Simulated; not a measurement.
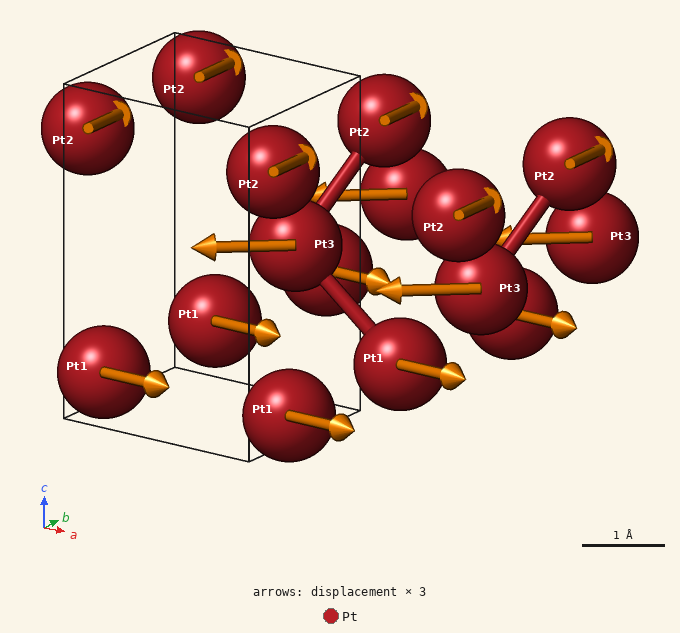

This is a relaxation of solid Pt (built on the Se_154 type) (coarse preliminary run). The starting structure is drawn; orange arrows show the displacements (the part carried along by the change of the cell is left out), 3 times their true length.

A ball-and-stick model of the cell of the calculation, repeated 2 × 2 × 1 with one cell outlined, seen slightly off an axis.

Case: Se type (P3_221, No. 154).

Theory: DFT PBE, scalar-relativistic, plane waves, PAW.

Input file:
```yaml
crystal:
  lattice:
    - [3.6597467433, 0.0, 0.0]
    - [-1.8298733717, 3.1694336511, 0.0]
    - [0.0, 0.0, 4.1591338248]
  atoms:
    - { symbol: Pt, position: [0.217, 0.0, 0.1666666667] }
    - { symbol: Pt, position: [0.0, 0.217, 0.8333333333] }
    - { symbol: Pt, position: [0.783, 0.783, 0.5] }
basis:
  ecutwfc: 420
kpoints:
  mp_grid: { grid: [6, 6, 4] }
hamiltonian:
  xc: pbe
scf:
  occupations: { method: gaussian, width: 0.1 }
  lower_state_search: "off"
output:
  forces: true
  stress: true
  eigenvalues: true
relax:
  adjacent_minimum: "off"
  f_tol: 0.04
  max_steps: 70
  cell: { stress_tol: 0.4 }
```

Question: What did the optimiser do to the structure, and how much energy did it gain?

Answer: The largest moves relative to the cell, 0.43 Å, are those of Pt1, Pt2 and Pt3. Pt1 goes along +a. The drawn cell changes as follows: a = b 3.660 → 3.734 Å (+2.0 %), c 4.159 → 4.490 Å (+7.9 %); the volume changes by +12.4 %. Among the contacts that change: Pt1–Pt2 1.953 → 2.624 Å, Pt1–Pt2 (another image) 2.914 → 2.624 Å. Among the angles between lasting bonds that change: Pt2–Pt1–Pt3 104.8° → 89.3°. The space group (tolerance 0.01 Å) goes from P3_221 (No. 154) to R-3m (No. 166). The energy falls by 4684 meV per atom in 4 accepted moves (5 points after the start). Largest force component: 30 eV/Å at the start, 0.00062 eV/Å at the end. The pressure goes from 164.32 to −0.06 GPa. At 1 point the geometry stayed and the basis and grid were re-selected for the new cell (energy shift of 1.0 meV per atom at most each time). The run took roughly 16 core-seconds on a shared host.

Limits of the set-up: the k-point mesh is coarse for a cell with partly filled bands.
